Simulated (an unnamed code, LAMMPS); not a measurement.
# Molecular dynamics of glassy 81SiO2-7Na2O-7CaO-4ZnO (mol %) (78 atoms), part 2 of 3

How do the atoms of glassy 81SiO2-7Na2O-7CaO-4ZnO (mol %) (78 atoms) move, and what local order do they keep?

unnamed code; Kohn-Sham DFT, PBE, PAW (set soft_2), plane waves.

The cell: 22 Si, 4 Na, 2 Ca, 1 Zn and 49 O. The quench rate of 300 K/ps is orders of magnitude faster than experiment. The starting topology of bonds comes from the classical model. The Brillouin zone is sampled at Γ only, in a cell whose shortest periodic width is 10 Å.

So far: The structure; Making the structure; Dynamics at 900 K.

## (3) Dynamics at 900 K (continued)

The trajectory, sampled:

```
time (fs)  T (K)  potential (meV/atom)  conserved (meV/atom)
      0.0    900                   0.0                  0.00
     20.0    748                  19.4                  0.08
     40.0    654                  31.5                  0.11
     60.0    732                  21.4                  0.05
     80.0    860                   5.1                  0.01
    100.0    789                  14.2                  0.02
    120.0    809                  11.7                  0.08
    140.0    806                  12.1                  0.05
    161.0    842                   7.5                  0.03
    181.0    855                   5.8                  0.04
    201.0    833                   8.7                  0.06
    221.0    819                  10.4                  0.04
    241.0    825                   9.6                  0.05
    261.0    802                  12.5                 -0.01
    281.0    818                  10.4                 -0.01
    301.0    856                   5.7                  0.06
```

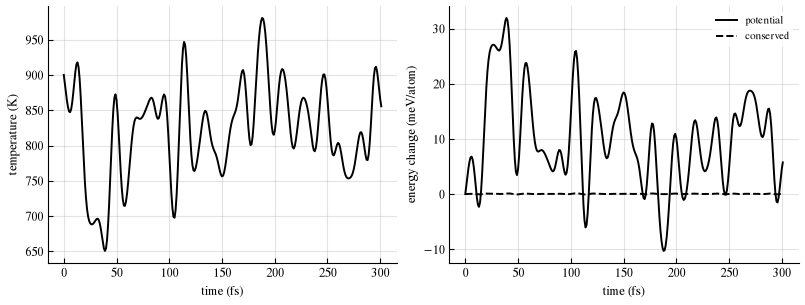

Temperature and energies against time.

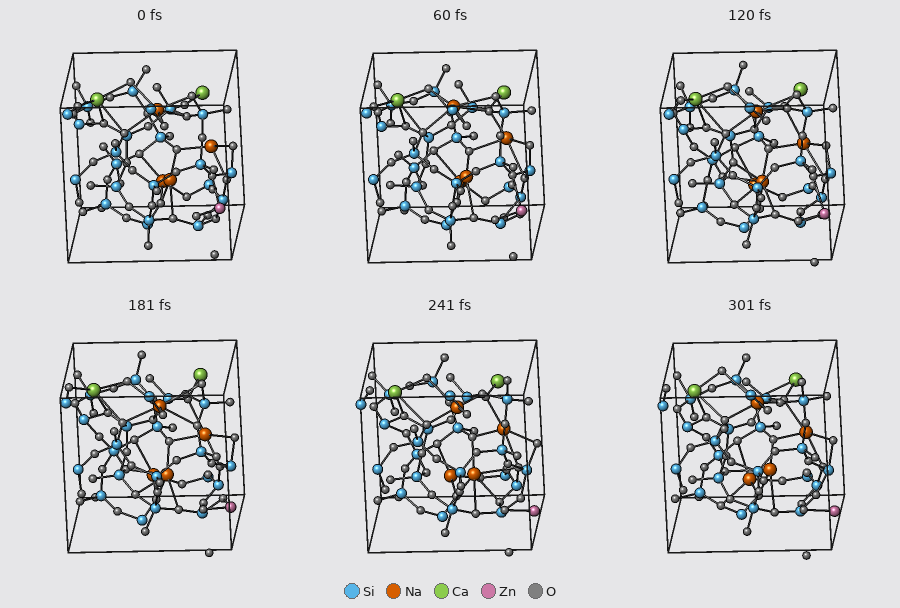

6 frames of the run. Bonds to atoms that aren't drawn are left out.

Mean square displacement from the first frame to the last: Si 0.17 Å², Na 0.50 Å², Ca 0.56 Å², Zn 1.6 Å², O 0.23 Å².

Mean square displacement against time lag:

| time lag (fs) | Ca (Å²) | Na (Å²) | O (Å²) | Si (Å²) | Zn (Å²) |
| --- | --- | --- | --- | --- | --- |
| 1.0 | 3.9e-5 | 6.4e-5 | 1.3e-4 | 7.7e-5 | 5.1e-5 |
| 19.0 | 0.0132 | 0.0224 | 0.0327 | 0.0184 | 0.0179 |
| 38.0 | 0.0472 | 0.0803 | 0.0781 | 0.0333 | 0.0664 |
| 57.0 | 0.0946 | 0.151 | 0.113 | 0.0457 | 0.140 |
| 76.0 | 0.150 | 0.214 | 0.135 | 0.0584 | 0.241 |
| 94.0 | 0.204 | 0.263 | 0.155 | 0.0688 | 0.354 |
| 113.0 | 0.254 | 0.306 | 0.174 | 0.0821 | 0.483 |
| 132.0 | 0.293 | 0.344 | 0.188 | 0.0871 | 0.619 |
| 151.0 | 0.327 | 0.378 | 0.201 | 0.0918 | 0.764 |

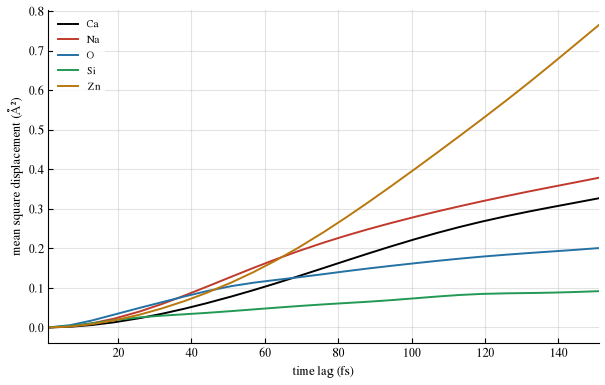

Mean square displacement, plotted against time lag.

Over the second half of 301 fs the temperature averages 841 K with swings of 54 K r.m.s. The conserved energy stays within 0.21 meV/atom, peak to peak. From first frame to last Zn has the largest mean square displacement, 1.6 Å² at the end; the farthest move is 1.26 Å. The run spans 0.30 ps, too short for its means to be equilibrium values.

## (4) Distances and neighbours late in the run

The g(r) is a mean over the second half; what follows it is taken at the last frame.

Density 2.62 g/cm³, 13.31 Å³ an atom.

Mean of 14 frames. Pair distribution functions g(r), in bins of 0.2 Å:

| r (Å) | total | O-O | O-Si | O-Na | O-Ca | O-Zn | Si-Si |
| --- | --- | --- | --- | --- | --- | --- | --- |
| 1.50 | 0.99 | 0.00 | 2.79 | 0.00 | 0.00 | 0.00 | 0.00 |
| 1.70 | 3.34 | 0.00 | 9.41 | 0.00 | 0.00 | 0.57 | 0.00 |
| 1.90 | 0.18 | 0.00 | 0.28 | 0.12 | 0.00 | 4.34 | 0.00 |
| 2.10 | 0.19 | 0.01 | 0.04 | 1.29 | 1.51 | 2.41 | 0.00 |
| 2.30 | 0.31 | 0.23 | 0.02 | 2.11 | 2.24 | 0.22 | 0.00 |
| 2.50 | 0.95 | 2.08 | 0.00 | 1.25 | 1.17 | 0.37 | 0.00 |
| 2.70 | 1.51 | 3.45 | 0.08 | 1.18 | 0.94 | 0.17 | 0.15 |
| 2.90 | 0.95 | 1.46 | 0.15 | 1.31 | 0.48 | 0.65 | 1.96 |
| 3.10 | 0.92 | 0.73 | 0.42 | 1.09 | 0.31 | 0.94 | 3.46 |
| 3.30 | 0.92 | 0.61 | 0.78 | 1.00 | 1.10 | 1.05 | 1.62 |
| 3.50 | 0.90 | 0.73 | 1.04 | 0.95 | 1.08 | 0.79 | 0.15 |
| 3.70 | 0.99 | 0.62 | 1.41 | 1.27 | 1.23 | 0.87 | 0.35 |
| 3.90 | 1.06 | 0.66 | 1.66 | 0.85 | 1.33 | 0.75 | 0.68 |
| 4.10 | 1.15 | 0.75 | 1.79 | 0.73 | 1.09 | 0.81 | 0.74 |
| 4.30 | 1.05 | 0.74 | 1.47 | 0.82 | 1.25 | 0.84 | 0.99 |
| 4.50 | 0.94 | 0.96 | 0.85 | 1.16 | 1.10 | 2.03 | 0.98 |
| 4.70 | 0.97 | 1.25 | 0.62 | 1.50 | 1.14 | 0.92 | 0.82 |
| 4.90 | 1.04 | 1.40 | 0.64 | 1.13 | 1.33 | 0.75 | 1.03 |

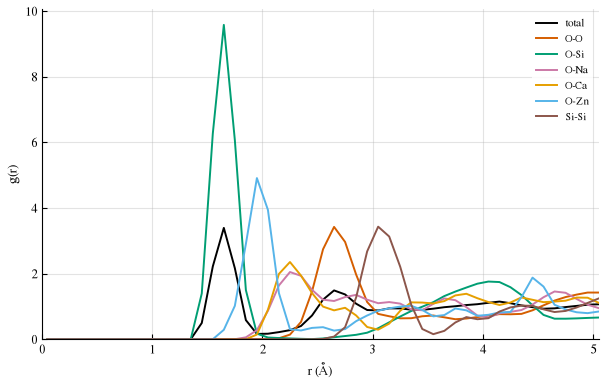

Pair distribution functions, lightly smoothed.

Bonds by pair of elements; cutoffs follow the first minimum of g(r), held within bounds set by covalent radii, and pairs that aren't listed don't count as bonded:

```csv
pair A-B,cutoff (Å),bonds,mean length (Å),spread (Å),shortest (Å),B about A,A about B
O-Si,2.16,89,1.65,0.067,1.5,1.82,4.04
O-Na,2.71,16,2.39,0.203,1.97,0.327,4
O-Ca,2.83,8,2.39,0.22,2.14,0.163,4
O-Zn,2.33,3,1.91,0.094,1.78,0.061,3
```

The cutoff for O-Ca falls short of the minimum of g(r), so counts run low and odd coordinations can be artefacts.

How many atoms have how many bonded neighbours:

```
element  mean   2   3   4  5
     Ca     4   0   0   2  0
     Na     4   1   0   1  2
      O  2.37  32  16   1  0
     Si  4.04   0   0  21  1
     Zn     3   0   1   0  0
```

Bond angles, per cent of each kind in bins of 5°:

| angle (°) | O-Si-O | Si-O-Si | O-Na-O | Na-O-Si | Ca-O-Si |
| --- | --- | --- | --- | --- | --- |
| 60–65 | 0.0 | 0.0 | 7.4 | 0.0 | 0.0 |
| 65–70 | 0.0 | 0.0 | 11.1 | 0.0 | 0.0 |
| 70–75 | 0.0 | 0.0 | 3.7 | 0.0 | 0.0 |
| 75–80 | 0.7 | 0.0 | 3.7 | 3.9 | 0.0 |
| 80–85 | 0.0 | 0.0 | 0.0 | 15.4 | 0.0 |
| 85–90 | 2.2 | 0.0 | 3.7 | 0.0 | 0.0 |
| 90–95 | 2.9 | 0.0 | 0.0 | 15.4 | 8.3 |
| 95–100 | 7.3 | 0.0 | 11.1 | 3.9 | 8.3 |
| 100–105 | 19.1 | 0.0 | 18.5 | 15.4 | 0.0 |
| 105–110 | 22.8 | 2.5 | 0.0 | 3.9 | 16.7 |
| 110–115 | 27.2 | 0.0 | 0.0 | 11.5 | 25.0 |
| 115–120 | 5.1 | 0.0 | 3.7 | 3.9 | 16.7 |
| 120–125 | 8.1 | 10.0 | 7.4 | 3.9 | 8.3 |
| 125–130 | 2.2 | 15.0 | 7.4 | 3.9 | 0.0 |
| 130–135 | 1.5 | 15.0 | 0.0 | 7.7 | 8.3 |
| 135–140 | 0.0 | 10.0 | 3.7 | 3.9 | 8.3 |
| 140–145 | 0.0 | 17.5 | 7.4 | 3.9 | 0.0 |
| 145–150 | 0.0 | 17.5 | 3.7 | 3.9 | 0.0 |
| 150–155 | 0.0 | 0.0 | 0.0 | 0.0 | 0.0 |
| 155–160 | 0.0 | 5.0 | 0.0 | 0.0 | 0.0 |
| 160–165 | 0.7 | 5.0 | 3.7 | 0.0 | 0.0 |
| 165–170 | 0.0 | 2.5 | 0.0 | 0.0 | 0.0 |
| 170–175 | 0.0 | 0.0 | 3.7 | 0.0 | 0.0 |

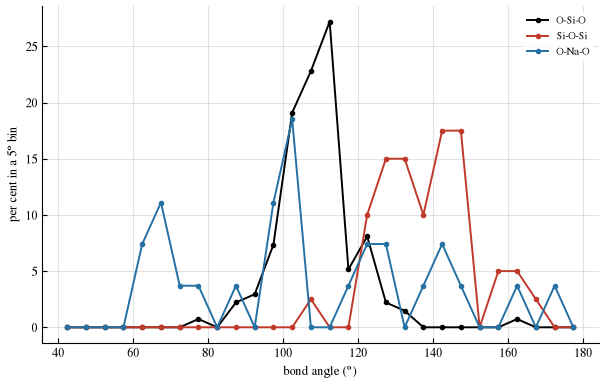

Distributions of the most common bond angles.

Bond angles (no mean is given where the spread exceeds 20°):

```
  angle  count  mean (°)  spread (°)
 O-Si-O    136       109         9.9
Si-O-Si     40       139        12.3
 O-Na-O     27         -           -
Na-O-Si     26       107        19.8
Ca-O-Si     12       114        12.3
```

Oxygen atoms by the number of network formers (Si, P, Ge, B, Al, As, Ga) bound to them:

```csv
network formers bound to O,O atoms,per cent
0,0,0
1,9,18.4
2,40,81.6
```

Network units: each former by its oxygen neighbours and how many of them bridge to another former:

| former | O neighbours | bridging O | atoms |
| --- | --- | --- | --- |
| Si | 4 | 2 | 1 |
| Si | 4 | 3 | 7 |
| Si | 4 | 4 | 13 |
| Si | 5 | 5 | 1 |

Bond length by coordination (bonds to H left out):

```
element  coordination  atoms  mean bond length (Å)
     Na             2      1                  2.03
     Na             4      1                  2.42
     Na             5      2                  2.45
      O             2     32                  1.68
      O             3     16                  1.96
      O             4      1                  2.16
     Si             4     21                  1.64
     Si             5      1                  1.75
```

Rings of the network by King's shortest-path rule, up to 12 atoms, one path for each pair of neighbours; H, halogens, alkali and alkaline-earth atoms are left out, and the last column divides by all other atoms, bonded or not:

```csv
ring size (atoms),rings,per network atom
6,2,0.028
8,6,0.083
10,6,0.083
12,7,0.097
```

The O-Si-O angle averages 109° with a spread of 10°. Counting bonds to Si alone, not to Zn, 82 % of the oxygens join two of these atoms and 18 % one. The commonest Si unit has 4 oxygens, 4 of them shared with other formers (13 of 22 atoms). Rings of 12 atoms are the most common (33 % of those counted); sizes run from 6 to 12, where the search stops.

Measured cost: 22 min on 4 threads of Arm Neoverse V2, shared host (unnamed code, dynamics of 301 steps, PBE, Na4Ca2ZnSi22O49, 78 atoms, k-mesh 1×1×1, cutoff 420 eV).

(Continued in part 3 of 3.)

[Logs are printed without paths, hosts, clocks, repeated set-up lines and the standing remarks that a program may print on its own settings, such as how far it seeks lower states.]

[Hosts, paths, dates, database ids (printed as entryN), source tags and the programs' standing remarks are cut or masked in the printed files.]
